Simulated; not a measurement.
CH8GaNO: molecular dynamics (part 1 of 3)

- system: CH8GaNO
- method: RKS revPBE/def2-SVP

It belongs to a series of runs on one base structure; here: dynamics from the highest image of the converged band. Figures and captions count atoms from 1; the log counts them from 0 in places.

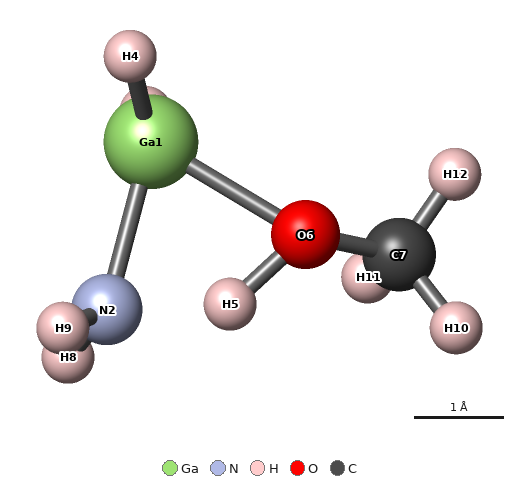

The input geometry (ball-and-stick view, seen at a tilt; atoms are numbered from 1 in the order of the input). Sticks mark near contacts. Bond lengths as drawn: C–H 1.11 to 1.12 Å, C–O 1.42 Å, Ga–H 1.58 Å, Ga–N 2.00 Å, Ga–O 2.08 Å, H–N 1.03 Å and H–O 1.17 Å.

## Input
```yaml
crystal:
  periodic: [false, false, false]
  atoms:
    - { symbol: Ga, position_ang: [-1.459787, -0.176566, 0.319347] }
    - { symbol: "N", position_ang: [-0.045764, -1.217275, 1.286532] }
    - { symbol: H, position_ang: [-1.863538, -0.853807, -1.053618] }
    - { symbol: H, position_ang: [-2.347824, 0.713808, 1.270549] }
    - { symbol: H, position_ang: [0.604035, -0.147553, 0.657269] }
    - { symbol: O, position_ang: [0.347884, 0.809426, 0.041796] }
    - { symbol: C, position_ang: [1.024826, 1.014917, -1.19122] }
    - { symbol: H, position_ang: [0.159313, -2.169003, 0.958632] }
    - { symbol: H, position_ang: [-0.063705, -1.235046, 2.313624] }
    - { symbol: H, position_ang: [2.086684, 1.291243, -1.004644] }
    - { symbol: H, position_ang: [1.008162, 0.116734, -1.853901] }
    - { symbol: H, position_ang: [0.549814, 1.853222, -1.744366] }
basis:
  gaussian: { orbitals: def2-SVP }
hamiltonian:
  xc: revpbe
md:
  timestep: 0.5
  n_steps: 200
  ensemble: nve
  temperature: 300.0
  initial_velocities: maxwell_boltzmann
  seed: 9964
```

Run on 2 threads of Arm Neoverse V1, 24 GiB of memory available, shared host.

Launch command:
```bash
dft run input.yaml --threads 2 --pin off --max-ram 3072MiB --backend cpu --events-out ev --progress --plain --runs-dir out
```

## The program's output
```
Engine: dft, aarch64-unknown-linux-gnu
Functional definition: revPBE
  parameter kappa = 1.245
  parameter beta = 0.06672455060314922
  exchange = pbe_x(kappa = kappa, mu = beta*pi^2/3)
  correlation = pbe_c(beta = beta)
1292 factors; their error is unknown
mean field evaluation 1: about -57055.7102 eV, gradient 7.6e1 eV
mean field evaluation 2: about -57014.2966 eV, gradient 1.5e2 eV
mean field evaluation 4: about -57066.8822 eV, gradient 1.3e1 eV
mean field evaluation 8: about -57067.1817 eV, gradient 1.9e-1 eV
mean field evaluation 16: about -57067.1260 eV, gradient 5.0e-4 eV
mean field -57067.12595977 eV, -2097.1781975343 hartree, gradient 2.9e-5 eV, S^2 0.000000; 0 other end points of the search recorded, 0 dependent functions left out
the calculation of the forces begins
reference -57067.12601255 eV, -2097.1781994738 hartree; 30, 30 occupied and 84, 84 virtual orbitals, 1292 factors
md step     0: t =     0.00 fs  T =   300.0 K  F+E_penalty+E_count = -57067.12595977 eV  E_kin = 0.387780 eV  conserved = -57066.73817977 eV  (29 SCF iters)
these checks for a lower state are left out or cut short: starts, cluster_reference, orbital_swaps, neighbouring_geometries, increment
1292 factors; their error is unknown
mean field -57067.11859431 eV, -2097.1779268586 hartree, gradient 1.4e-5 eV, S^2 0.000000; 0 other end points of the search recorded, 0 dependent functions left out
the calculation of the forces begins
reference -57067.11864694 eV, -2097.1779287928 hartree; 30, 30 occupied and 84, 84 virtual orbitals, 1292 factors
md step     1: t =     0.50 fs  T =   294.4 K  F+E_penalty+E_count = -57067.11859431 eV  E_kin = 0.380493 eV  conserved = -57066.73810154 eV  (32 SCF iters)
[... from here on the SCF iterations and repeated set-up lines of each step are left out, up to the last step ...]
md step     2: t =     1.00 fs  T =   279.0 K  F+E_penalty+E_count = -57067.09842092 eV  E_kin = 0.360632 eV  conserved = -57066.73778922 eV  (32 SCF iters)
md step     3: t =     1.50 fs  T =   257.7 K  F+E_penalty+E_count = -57067.07046306 eV  E_kin = 0.333103 eV  conserved = -57066.73735987 eV  (32 SCF iters)
md step     4: t =     2.00 fs  T =   235.5 K  F+E_penalty+E_count = -57067.04145524 eV  E_kin = 0.304442 eV  conserved = -57066.73701354 eV  (32 SCF iters)
md step     5: t =     2.50 fs  T =   216.5 K  F+E_penalty+E_count = -57067.01679219 eV  E_kin = 0.279880 eV  conserved = -57066.73691241 eV  (31 SCF iters)
md step     6: t =     3.00 fs  T =   202.0 K  F+E_penalty+E_count = -57066.99811486 eV  E_kin = 0.261054 eV  conserved = -57066.73706048 eV  (31 SCF iters)
md step     7: t =     3.50 fs  T =   190.2 K  F+E_penalty+E_count = -57066.98322764 eV  E_kin = 0.245916 eV  conserved = -57066.73731209 eV  (31 SCF iters)
md step     8: t =     4.00 fs  T =   178.5 K  F+E_penalty+E_count = -57066.96826734 eV  E_kin = 0.230782 eV  conserved = -57066.73748531 eV  (32 SCF iters)
md step     9: t =     4.50 fs  T =   164.7 K  F+E_penalty+E_count = -57066.95043421 eV  E_kin = 0.212950 eV  conserved = -57066.73748416 eV  (32 SCF iters)
md step    10: t =     5.00 fs  T =   148.7 K  F+E_penalty+E_count = -57066.92955175 eV  E_kin = 0.192232 eV  conserved = -57066.73731994 eV  (32 SCF iters)
md step    11: t =     5.50 fs  T =   132.2 K  F+E_penalty+E_count = -57066.90799795 eV  E_kin = 0.170929 eV  conserved = -57066.73706902 eV  (32 SCF iters)
md step    12: t =     6.00 fs  T =   118.2 K  F+E_penalty+E_count = -57066.88957525 eV  E_kin = 0.152752 eV  conserved = -57066.73682374 eV  (32 SCF iters)
md step    13: t =     6.50 fs  T =   109.4 K  F+E_penalty+E_count = -57066.87809925 eV  E_kin = 0.141444 eV  conserved = -57066.73665487 eV  (32 SCF iters)
md step    14: t =     7.00 fs  T =   108.0 K  F+E_penalty+E_count = -57066.87623697 eV  E_kin = 0.139630 eV  conserved = -57066.73660743 eV  (32 SCF iters)
md step    15: t =     7.50 fs  T =   114.5 K  F+E_penalty+E_count = -57066.88476051 eV  E_kin = 0.148062 eV  conserved = -57066.73669809 eV  (32 SCF iters)
md step    16: t =     8.00 fs  T =   127.9 K  F+E_penalty+E_count = -57066.90225596 eV  E_kin = 0.165338 eV  conserved = -57066.73691802 eV  (32 SCF iters)
md step    17: t =     8.50 fs  T =   145.5 K  F+E_penalty+E_count = -57066.92528806 eV  E_kin = 0.188061 eV  conserved = -57066.73722708 eV  (32 SCF iters)
md step    18: t =     9.00 fs  T =   163.6 K  F+E_penalty+E_count = -57066.94907507 eV  E_kin = 0.211524 eV  conserved = -57066.73755114 eV  (29 SCF iters)
md step    19: t =     9.50 fs  T =   178.6 K  F+E_penalty+E_count = -57066.96869629 eV  E_kin = 0.230908 eV  conserved = -57066.73778816 eV  (32 SCF iters)
md step    20: t =    10.00 fs  T =   187.9 K  F+E_penalty+E_count = -57066.98068831 eV  E_kin = 0.242849 eV  conserved = -57066.73783966 eV  (32 SCF iters)
md step    21: t =    10.50 fs  T =   191.0 K  F+E_penalty+E_count = -57066.98451787 eV  E_kin = 0.246851 eV  conserved = -57066.73766701 eV  (32 SCF iters)
md step    22: t =    11.00 fs  T =   190.1 K  F+E_penalty+E_count = -57066.98306171 eV  E_kin = 0.245714 eV  conserved = -57066.73734796 eV  (30 SCF iters)
md step    23: t =    11.50 fs  T =   189.0 K  F+E_penalty+E_count = -57066.98132971 eV  E_kin = 0.244265 eV  conserved = -57066.73706487 eV  (31 SCF iters)
md step    24: t =    12.00 fs  T =   190.8 K  F+E_penalty+E_count = -57066.98368472 eV  E_kin = 0.246689 eV  conserved = -57066.73699532 eV  (30 SCF iters)
md step    25: t =    12.50 fs  T =   196.5 K  F+E_penalty+E_count = -57066.99119820 eV  E_kin = 0.254019 eV  conserved = -57066.73717886 eV  (31 SCF iters)
md step    26: t =    13.00 fs  T =   203.9 K  F+E_penalty+E_count = -57067.00106588 eV  E_kin = 0.263577 eV  conserved = -57066.73748852 eV  (31 SCF iters)
md step    27: t =    13.50 fs  T =   209.5 K  F+E_penalty+E_count = -57067.00848565 eV  E_kin = 0.270748 eV  conserved = -57066.73773750 eV  (31 SCF iters)
md step    28: t =    14.00 fs  T =   210.2 K  F+E_penalty+E_count = -57067.00948192 eV  E_kin = 0.271677 eV  conserved = -57066.73780538 eV  (31 SCF iters)
md step    29: t =    14.50 fs  T =   205.1 K  F+E_penalty+E_count = -57067.00279153 eV  E_kin = 0.265104 eV  conserved = -57066.73768769 eV  (30 SCF iters)
md step    30: t =    15.00 fs  T =   195.4 K  F+E_penalty+E_count = -57066.99004067 eV  E_kin = 0.252582 eV  conserved = -57066.73745839 eV  (30 SCF iters)
md step    31: t =    15.50 fs  T =   183.7 K  F+E_penalty+E_count = -57066.97467345 eV  E_kin = 0.237462 eV  conserved = -57066.73721169 eV  (31 SCF iters)
md step    32: t =    16.00 fs  T =   172.9 K  F+E_penalty+E_count = -57066.96048788 eV  E_kin = 0.223464 eV  conserved = -57066.73702430 eV  (31 SCF iters)
md step    33: t =    16.50 fs  T =   165.1 K  F+E_penalty+E_count = -57066.95040604 eV  E_kin = 0.213466 eV  conserved = -57066.73693956 eV  (30 SCF iters)
md step    34: t =    17.00 fs  T =   161.5 K  F+E_penalty+E_count = -57066.94575266 eV  E_kin = 0.208785 eV  conserved = -57066.73696806 eV  (31 SCF iters)
md step    35: t =    17.50 fs  T =   161.7 K  F+E_penalty+E_count = -57066.94606853 eV  E_kin = 0.208977 eV  conserved = -57066.73709197 eV  (31 SCF iters)
md step    36: t =    18.00 fs  T =   164.1 K  F+E_penalty+E_count = -57066.94939823 eV  E_kin = 0.212129 eV  conserved = -57066.73726958 eV  (31 SCF iters)
md step    37: t =    18.50 fs  T =   166.8 K  F+E_penalty+E_count = -57066.95298305 eV  E_kin = 0.215546 eV  conserved = -57066.73743733 eV  (31 SCF iters)
md step    38: t =    19.00 fs  T =   167.7 K  F+E_penalty+E_count = -57066.95429378 eV  E_kin = 0.216775 eV  conserved = -57066.73751880 eV  (30 SCF iters)
md step    39: t =    19.50 fs  T =   166.2 K  F+E_penalty+E_count = -57066.95222662 eV  E_kin = 0.214776 eV  conserved = -57066.73745107 eV  (31 SCF iters)
md step    40: t =    20.00 fs  T =   163.1 K  F+E_penalty+E_count = -57066.94802223 eV  E_kin = 0.210790 eV  conserved = -57066.73723201 eV  (31 SCF iters)
md step    41: t =    20.50 fs  T =   161.1 K  F+E_penalty+E_count = -57066.94520566 eV  E_kin = 0.208247 eV  conserved = -57066.73695914 eV  (30 SCF iters)
md step    42: t =    21.00 fs  T =   163.4 K  F+E_penalty+E_count = -57066.94803696 eV  E_kin = 0.211237 eV  conserved = -57066.73679986 eV  (31 SCF iters)
md step    43: t =    21.50 fs  T =   171.8 K  F+E_penalty+E_count = -57066.95895143 eV  E_kin = 0.222063 eV  conserved = -57066.73688834 eV  (31 SCF iters)
md step    44: t =    22.00 fs  T =   185.2 K  F+E_penalty+E_count = -57066.97660015 eV  E_kin = 0.239393 eV  conserved = -57066.73720687 eV  (31 SCF iters)
md step    45: t =    22.50 fs  T =   200.0 K  F+E_penalty+E_count = -57066.99613493 eV  E_kin = 0.258548 eV  conserved = -57066.73758662 eV  (31 SCF iters)
md step    46: t =    23.00 fs  T =   211.9 K  F+E_penalty+E_count = -57067.01172334 eV  E_kin = 0.273894 eV  conserved = -57066.73782889 eV  (31 SCF iters)
md step    47: t =    23.50 fs  T =   217.9 K  F+E_penalty+E_count = -57067.01954285 eV  E_kin = 0.281709 eV  conserved = -57066.73783359 eV  (31 SCF iters)
md step    48: t =    24.00 fs  T =   218.0 K  F+E_penalty+E_count = -57067.01935755 eV  E_kin = 0.281723 eV  conserved = -57066.73763443 eV  (31 SCF iters)
md step    49: t =    24.50 fs  T =   214.1 K  F+E_penalty+E_count = -57067.01408304 eV  E_kin = 0.276732 eV  conserved = -57066.73735123 eV  (31 SCF iters)
md step    50: t =    25.00 fs  T =   209.6 K  F+E_penalty+E_count = -57067.00803052 eV  E_kin = 0.270923 eV  conserved = -57066.73710718 eV  (31 SCF iters)
md step    51: t =    25.50 fs  T =   207.3 K  F+E_penalty+E_count = -57067.00499299 eV  E_kin = 0.268012 eV  conserved = -57066.73698080 eV  (31 SCF iters)
md step    52: t =    26.00 fs  T =   208.9 K  F+E_penalty+E_count = -57067.00697988 eV  E_kin = 0.269988 eV  conserved = -57066.73699186 eV  (31 SCF iters)
md step    53: t =    26.50 fs  T =   214.1 K  F+E_penalty+E_count = -57067.01384619 eV  E_kin = 0.276729 eV  conserved = -57066.73711736 eV  (30 SCF iters)
md step    54: t =    27.00 fs  T =   221.5 K  F+E_penalty+E_count = -57067.02361421 eV  E_kin = 0.286300 eV  conserved = -57066.73731372 eV  (30 SCF iters)
md step    55: t =    27.50 fs  T =   228.7 K  F+E_penalty+E_count = -57067.03316357 eV  E_kin = 0.295634 eV  conserved = -57066.73752976 eV  (31 SCF iters)
md step    56: t =    28.00 fs  T =   233.2 K  F+E_penalty+E_count = -57067.03908615 eV  E_kin = 0.301380 eV  conserved = -57066.73770631 eV  (30 SCF iters)
md step    57: t =    28.50 fs  T =   232.8 K  F+E_penalty+E_count = -57067.03867088 eV  E_kin = 0.300894 eV  conserved = -57066.73777640 eV  (31 SCF iters)
md step    58: t =    29.00 fs  T =   226.9 K  F+E_penalty+E_count = -57067.03097378 eV  E_kin = 0.293293 eV  conserved = -57066.73768096 eV  (30 SCF iters)
md step    59: t =    29.50 fs  T =   216.8 K  F+E_penalty+E_count = -57067.01768458 eV  E_kin = 0.280273 eV  conserved = -57066.73741112 eV  (30 SCF iters)
md step    60: t =    30.00 fs  T =   205.9 K  F+E_penalty+E_count = -57067.00316204 eV  E_kin = 0.266111 eV  conserved = -57066.73705091 eV  (31 SCF iters)
md step    61: t =    30.50 fs  T =   198.3 K  F+E_penalty+E_count = -57066.99304764 eV  E_kin = 0.256277 eV  conserved = -57066.73677105 eV  (30 SCF iters)
md step    62: t =    31.00 fs  T =   197.2 K  F+E_penalty+E_count = -57066.99164510 eV  E_kin = 0.254908 eV  conserved = -57066.73673670 eV  (29 SCF iters)
md step    63: t =    31.50 fs  T =   203.1 K  F+E_penalty+E_count = -57066.99945505 eV  E_kin = 0.262468 eV  conserved = -57066.73698746 eV  (31 SCF iters)
md step    64: t =    32.00 fs  T =   212.9 K  F+E_penalty+E_count = -57067.01261004 eV  E_kin = 0.275211 eV  conserved = -57066.73739933 eV  (31 SCF iters)
md step    65: t =    32.50 fs  T =   222.0 K  F+E_penalty+E_count = -57067.02473296 eV  E_kin = 0.286960 eV  conserved = -57066.73777310 eV  (31 SCF iters)
md step    66: t =    33.00 fs  T =   225.9 K  F+E_penalty+E_count = -57067.02995483 eV  E_kin = 0.291996 eV  conserved = -57066.73795918 eV  (31 SCF iters)
md step    67: t =    33.50 fs  T =   222.3 K  F+E_penalty+E_count = -57067.02525348 eV  E_kin = 0.287336 eV  conserved = -57066.73791776 eV  (31 SCF iters)
md step    68: t =    34.00 fs  T =   211.6 K  F+E_penalty+E_count = -57067.01115890 eV  E_kin = 0.273461 eV  conserved = -57066.73769812 eV  (31 SCF iters)
md step    69: t =    34.50 fs  T =   196.2 K  F+E_penalty+E_count = -57066.99104264 eV  E_kin = 0.253650 eV  conserved = -57066.73739304 eV  (31 SCF iters)
md step    70: t =    35.00 fs  T =   179.9 K  F+E_penalty+E_count = -57066.96968748 eV  E_kin = 0.232589 eV  conserved = -57066.73709872 eV  (30 SCF iters)
md step    71: t =    35.50 fs  T =   166.2 K  F+E_penalty+E_count = -57066.95173748 eV  E_kin = 0.214840 eV  conserved = -57066.73689772 eV  (31 SCF iters)
md step    72: t =    36.00 fs  T =   157.4 K  F+E_penalty+E_count = -57066.94036099 eV  E_kin = 0.203515 eV  conserved = -57066.73684606 eV  (31 SCF iters)
md step    73: t =    36.50 fs  T =   154.3 K  F+E_penalty+E_count = -57066.93636681 eV  E_kin = 0.199409 eV  conserved = -57066.73695739 eV  (31 SCF iters)
md step    74: t =    37.00 fs  T =   155.4 K  F+E_penalty+E_count = -57066.93801812 eV  E_kin = 0.200826 eV  conserved = -57066.73719204 eV  (31 SCF iters)
md step    75: t =    37.50 fs  T =   158.0 K  F+E_penalty+E_count = -57066.94169930 eV  E_kin = 0.204242 eV  conserved = -57066.73745697 eV  (30 SCF iters)
md step    76: t =    38.00 fs  T =   159.2 K  F+E_penalty+E_count = -57066.94336836 eV  E_kin = 0.205732 eV  conserved = -57066.73763659 eV  (31 SCF iters)
md step    77: t =    38.50 fs  T =   156.8 K  F+E_penalty+E_count = -57066.94037347 eV  E_kin = 0.202742 eV  conserved = -57066.73763139 eV  (30 SCF iters)
md step    78: t =    39.00 fs  T =   151.3 K  F+E_penalty+E_count = -57066.93296173 eV  E_kin = 0.195549 eV  conserved = -57066.73741274 eV  (30 SCF iters)
md step    79: t =    39.50 fs  T =   145.1 K  F+E_penalty+E_count = -57066.92464067 eV  E_kin = 0.187576 eV  conserved = -57066.73706517 eV  (31 SCF iters)
md step    80: t =    40.00 fs  T =   142.4 K  F+E_penalty+E_count = -57066.92081255 eV  E_kin = 0.184044 eV  conserved = -57066.73676822 eV  (31 SCF iters)
md step    81: t =    40.50 fs  T =   146.5 K  F+E_penalty+E_count = -57066.92603021 eV  E_kin = 0.189336 eV  conserved = -57066.73669413 eV  (30 SCF iters)
md step    82: t =    41.00 fs  T =   158.2 K  F+E_penalty+E_count = -57066.94141842 eV  E_kin = 0.204534 eV  conserved = -57066.73688485 eV  (30 SCF iters)
md step    83: t =    41.50 fs  T =   175.5 K  F+E_penalty+E_count = -57066.96404064 eV  E_kin = 0.226817 eV  conserved = -57066.73722386 eV  (29 SCF iters)
md step    84: t =    42.00 fs  T =   194.2 K  F+E_penalty+E_count = -57066.98861197 eV  E_kin = 0.251078 eV  conserved = -57066.73753431 eV  (30 SCF iters)
md step    85: t =    42.50 fs  T =   210.8 K  F+E_penalty+E_count = -57067.01016279 eV  E_kin = 0.272463 eV  conserved = -57066.73770023 eV  (30 SCF iters)
md step    86: t =    43.00 fs  T =   222.9 K  F+E_penalty+E_count = -57067.02585164 eV  E_kin = 0.288134 eV  conserved = -57066.73771760 eV  (30 SCF iters)
md step    87: t =    43.50 fs  T =   230.2 K  F+E_penalty+E_count = -57067.03517132 eV  E_kin = 0.297524 eV  conserved = -57066.73764706 eV  (29 SCF iters)
md step    88: t =    44.00 fs  T =   233.3 K  F+E_penalty+E_count = -57067.03909303 eV  E_kin = 0.301539 eV  conserved = -57066.73755397 eV  (31 SCF iters)
md step    89: t =    44.50 fs  T =   233.3 K  F+E_penalty+E_count = -57067.03907580 eV  E_kin = 0.301605 eV  conserved = -57066.73747034 eV  (31 SCF iters)
```

Time and hardware: the revPBE/def2-SVP dynamics run behind this (12 atoms in its input) took 7.4 min of wall time on 2 threads of Arm Neoverse V1. The machine was shared, and the program was a development build.
